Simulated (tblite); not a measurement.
Polarizability calculation, with input and output: C₂H₅OSi

System: C₂H₅OSi, multiplicity 2, SMILES C=C[SiH]O.
Method: GFN2-xTB, U-SCC (tblite 0.8.0).

The geometry comes from this level: GFN2-xTB.

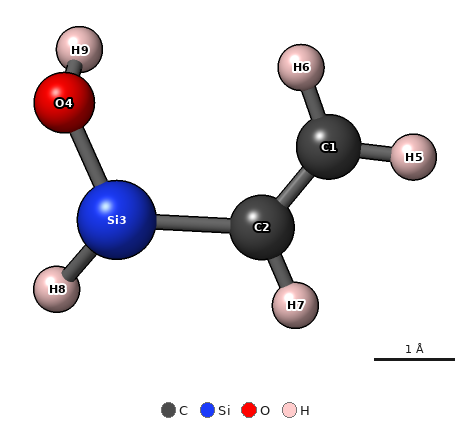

*The input geometry (ball-and-stick view, seen on its broad side; atoms are numbered from 1 in the order of the input).*

The input (job.py):
```python
import json
import numpy as np
from tblite.interface import Calculator
from tblite.library import ffi
from tblite.interface import symbols_to_numbers

symbols = list(map(str, np.loadtxt("molecule.xyz", skiprows=2, usecols=0, dtype=str, ndmin=1)))
numbers = np.array(symbols_to_numbers(symbols))
positions = np.loadtxt("molecule.xyz", skiprows=2, usecols=(1, 2, 3), ndmin=2) / 0.52917721

def dipole(field):
    tb = Calculator("GFN2-xTB", numbers, positions, charge=0, uhf=1)
    tb.set("verbosity", 0)
    tb.set("accuracy", 0.01)
    tb.add("spin-polarization", 1.0)
    tb.add("electric-field", ffi.new("double[3]", list(field)))
    return tb.singlepoint()

F = 0.001  # field step, atomic units
sp = dipole([0.0, 0.0, 0.0])
alpha = np.array([(dipole(F * v).get('dipole') - dipole(-F * v).get('dipole')) / (2 * F) for v in np.eye(3)])
print(f"E = {sp.get('energy'):.8f} Eh")
print("polarizability tensor (bohr^3)")
for row in alpha:
    print("".join(f"{v:12.4f}" for v in row))
w = np.linalg.eigvalsh((alpha + alpha.T) / 2)
print("principal values", np.round(w, 3), " isotropic %.3f" % w.mean())
out = {k: np.asarray(sp.get(k)).tolist() for k in ("energy", "gradient", "charges", "dipole", "orbital-energies", "orbital-occupations")}
out.update(symbols=symbols, positions=(positions * 0.529177210903).tolist(), alpha=alpha.tolist())
json.dump(out, open("results.json", "w"))
```

File molecule.xyz:
```
9

C      0.002040     1.300590    -0.792380
C      0.514470     0.062530    -0.757210
Si     0.455950    -1.079060     0.687930
O     -0.541540    -0.679850     1.909420
H      0.127850     1.952160    -1.641660
H     -0.571320     1.701710     0.027410
H      1.098590    -0.266690    -1.607800
H      0.383310    -2.502410     0.401560
H     -1.469350    -0.488980     1.772740
```

Machine: 1 thread of Intel Xeon @ 2.70GHz, 189 GiB of memory available, shared host.

Command:
```bash
python job.py
```

The program's output:
```
E = -12.57187038 Eh
polarizability tensor (bohr^3)
     36.0109    -10.5121      0.6294
    -10.5117     63.1036    -18.6670
      0.6287    -18.6667     53.5873
principal values [30.353 42.963 79.385]  isotropic 50.901
```

Key numbers:

| quantity | value |
| --- | --- |
| outcome | converged |
| total energy | −12.571870 hartree |
| basis functions | 26 |
| largest force | 0.169 eV/Å |
| dipole moment | 1.30 D |
| peak memory | 0.067 GiB |

The tblite run behind this (9 atoms in its input) took 0.21 s of wall time on one thread of Intel Xeon at 2.7 GHz. The machine was shared with other jobs, which can slow a run.
